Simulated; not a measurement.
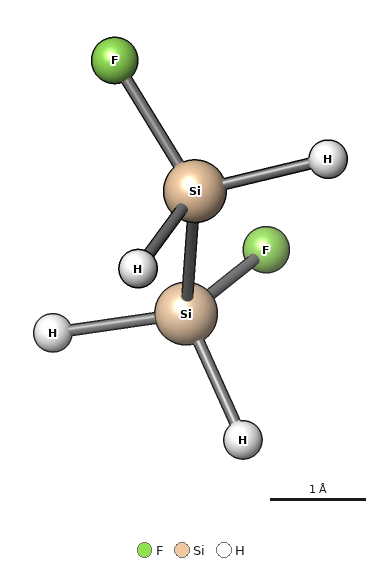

The input geometry (ball-and-stick view, seen at an oblique angle).

## Run report: Si$_{2}$H$_{4}$F$_{2}$, frequency calculation

- system: Si$_{2}$H$_{4}$F$_{2}$, SMILES F[SiH2][SiH2]F
- method: B3LYP/6-31G*, RKS

The geometry was optimised with B3LYP/6-31G*. Figures and captions count atoms from 1; the log counts them from 0 in places.

**Input**
```yaml
crystal:
  periodic: [false, false, false]
  atoms:
    - {symbol: F, position_ang: [-1.963991, 1.244393, -0.263283]}
    - {symbol: Si, position_ang: [-0.370020, 1.122645, 0.002622]}
    - {symbol: Si, position_ang: [0.349064, -1.111459, 0.030664]}
    - {symbol: F, position_ang: [0.306316, -1.781864, -1.444125]}
    - {symbol: H, position_ang: [0.346437, 1.914544, -1.033990]}
    - {symbol: H, position_ang: [-0.067851, 1.703979, 1.342037]}
    - {symbol: H, position_ang: [1.759914, -1.118566, 0.513095]}
    - {symbol: H, position_ang: [-0.474869, -1.939373, 0.952979]}
basis:
  gaussian:
    orbitals: "6-31G*"
hamiltonian:
  xc: {name: B3LYP}
phonons:
  temperatures: {t_min: 298.15, t_max: 298.15, t_step: 1}
```

Command:
```bash
dft run molecule.yaml --threads 1 --pin off --max-ram 3480MiB --events-out events.jsonl --progress --plain --runs-dir runs
```

**What the program printed**
```
Functional definition: B3LYP
  name "B3LYP"
  parameter a0 = 0.2
  parameter ax = 0.72
  parameter ac = 0.81
  exchange = (1 - a0 - ax)*slater_x + ax*b88_x + a0*exact_x
  correlation = (1 - ac)*vwn_rpa_c + ac*lyp_c
753 factors; integrals over basis functions are off by at most 6.5e-4 eV
mean field evaluation 1: about -21254.4391 eV, gradient 4.0e1 eV
mean field evaluation 2: about -21250.2687 eV, gradient 6.7e1 eV
mean field evaluation 4: about -21256.8077 eV, gradient 5.5e-1 eV
mean field evaluation 8: about -21256.8230 eV, gradient 9.5e-3 eV
mean field -21256.82297623 eV, -781.1738359844 hartree, gradient 4.0e-5 eV, S^2 0.000000; 0 other end points of the search recorded, 0 dependent functions left out
the calculation of the forces begins
reference -21256.82322592 eV, -781.1738451603 hartree; 25, 25 occupied and 51, 51 virtual orbitals, 753 factors
these checks for a lower state are left out or cut short: stability, starts, cluster_reference, orbital_swaps, neighbouring_geometries, increment
753 factors; integrals over basis functions are off by at most 6.5e-4 eV
mean field evaluation 16: about -21256.8083 eV, gradient 1.2e-1 eV
mean field -21256.82287257 eV, -781.1738321749 hartree, gradient 1.1e-6 eV, S^2 0.000000; 0 other end points of the search recorded, 0 dependent functions left out
[... from here on the field's lines of each further geometry are left out, up to the last ...]
the calculation of the forces begins
reference -21256.82320052 eV, -781.1738442267 hartree; 25, 25 occupied and 51, 51 virtual orbitals, 753 factors
these checks for a lower state are left out or cut short: stability, starts, cluster_reference, orbital_swaps, neighbouring_geometries, increment
753 factors; integrals over basis functions are off by at most 6.5e-4 eV
mean field -21256.82294909 eV, -781.1738349869 hartree, gradient 1.6e-6 eV, S^2 0.000000; 0 other end points of the search recorded, 0 dependent functions left out
the calculation of the forces begins
reference -21256.82319876 eV, -781.1738441621 hartree; 25, 25 occupied and 51, 51 virtual orbitals, 753 factors
Total energy: -21256.82322592 eV, -781.1738451603 hartree
Atom 0 at    -1.963991     1.244393    -0.263283 Å, force    -0.000780     0.000522    -0.000005 eV/Å
Atom 1 at    -0.370020     1.122645     0.002622 Å, force     0.000295    -0.000143     0.000283 eV/Å
Atom 2 at     0.349064    -1.111459     0.030664 Å, force     0.000208     0.000336     0.000195 eV/Å
Atom 3 at     0.306316    -1.781864    -1.444125 Å, force     0.000239    -0.000702    -0.000560 eV/Å
Atom 4 at     0.346437     1.914544    -1.033990 Å, force     0.000084     0.000735    -0.000434 eV/Å
Atom 5 at    -0.067851     1.703979     1.342037 Å, force    -0.000108     0.000481     0.000135 eV/Å
Atom 6 at     1.759914    -1.118566     0.513095 Å, force     0.000280    -0.000424     0.000051 eV/Å
Atom 7 at    -0.474869    -1.939373     0.952979 Å, force    -0.000217    -0.000806     0.000335 eV/Å
Dipole moment:     0.244949     0.082109     0.260509 e Å
Vibrations: 69.29 127.29 195.62 407.34 453.20 560.57 752.01 764.03 862.20 865.18 888.83 955.32 962.43 968.58 2228.27 2243.11 2250.89 2255.18 cm⁻¹, zero-point energy 1.104038 eV
```

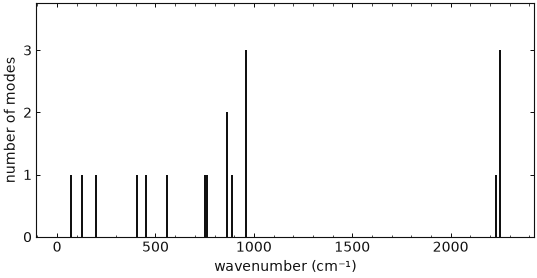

Harmonic vibrational wavenumbers from the force constants; neighbouring modes closer than 10 cm⁻¹ are counted in one stick. 18 modes from 69 to 2255 cm⁻¹, none imaginary.

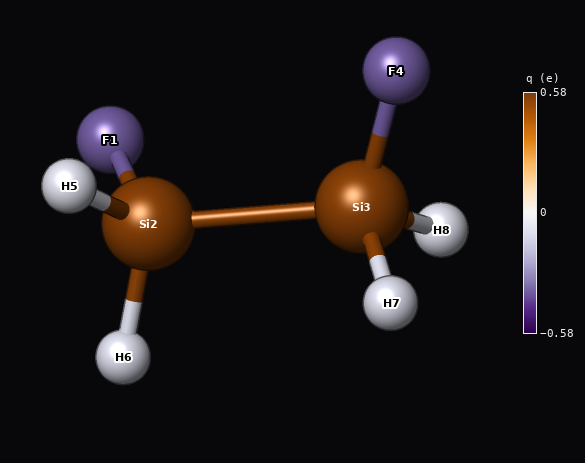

Mulliken charges, as the colour of each atom (ball-and-stick view, seen at a tilt; atoms are numbered from 1 in the order of the input; Mulliken charges depend strongly on the basis). By element: F −0.38, Si +0.55 and H −0.09 to −0.08 e.

**Summary**

- outcome: converged
- total energy: −781.173845 hartree
- basis functions: 76
- largest force: 0.001 eV/Å
- zero-point energy: 0.040573 hartree
- dipole moment: 1.76 D
- wavenumbers, lowest and highest: 69 and 2255 cm⁻¹
- hardware: 1 thread of Intel Xeon (Granite Rapids), 16 GiB of memory available, shared host
- wall time: 53 s
- peak memory: 0.16 GiB
